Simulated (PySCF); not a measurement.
The calculation's input:

```
{"job": {"kind": "uv", "xc": "wB97X-D", "basis": "def2-SVPD", "nstates": 8, "ntriplets": 3}, "charge": 0, "multiplicity": 1}
C     -1.558593    -1.077681     0.180438
C     -0.615947     0.017655     0.649061
C     -0.823519     1.379514    -0.048715
Si     1.059674     1.679320    -0.084129
C      0.900857    -0.179337     0.370652
C      1.235146    -1.132839    -0.768926
H     -2.585182    -0.807049     0.423790
H     -1.329637    -2.022169     0.670742
H     -1.491143    -1.219404    -0.895535
H     -0.749982     0.147259     1.727260
H     -1.256349     1.247915    -1.039741
H     -1.464888     2.068325     0.496545
H      1.678691     2.002577    -1.368542
H      1.576521     2.541774     0.978484
H      1.429738    -0.522765     1.262385
H      0.754092    -0.825086    -1.694790
H      2.310682    -1.141472    -0.937821
H      0.921081    -2.150219    -0.539480
```

Command:

```sh
OMP_NUM_THREADS=1 python probes_run.py task.json out
```

Geometry: GFN2-xTB.

Method: PySCF 2.14.0, wB97X-D/def2-SVPD, SCF density, gas phase.

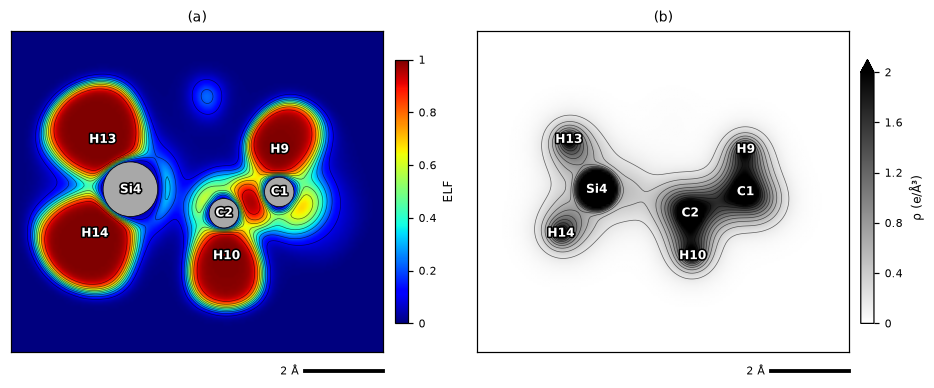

C5H12Si. (a) ELF; (b) electron density on the plane of atoms H13, Si4 and H14. Grey discs cover the atomic cores in the ELF map.

Q: Read the bonding off the picture.

A: The section cuts through C, Si and H sites. C–C (1.52 Å): ρ at the midpoint is about 1.7 e/Å³; the ELF peaks at about 0.95 between the atoms (a shared electron pair). C–H (1.09 Å): the density is about 1.9 e/Å³ at the midpoint; the ELF climbs to about 1 towards the hydrogen, as it does in any bond to H; an ordinary covalent bond to hydrogen. Si–H (1.46 Å): ρ at the midpoint is about 0.79 e/Å³; the ELF climbs to about 1 towards the hydrogen.

The TDDFT wB97X-D/def2-SVPD run behind this (18 atoms in its input) took 2.2 min of wall time on one thread of Intel Xeon at 2.5 GHz, with a peak memory of 0.91 GiB. The host was shared with other jobs, which can slow a run.
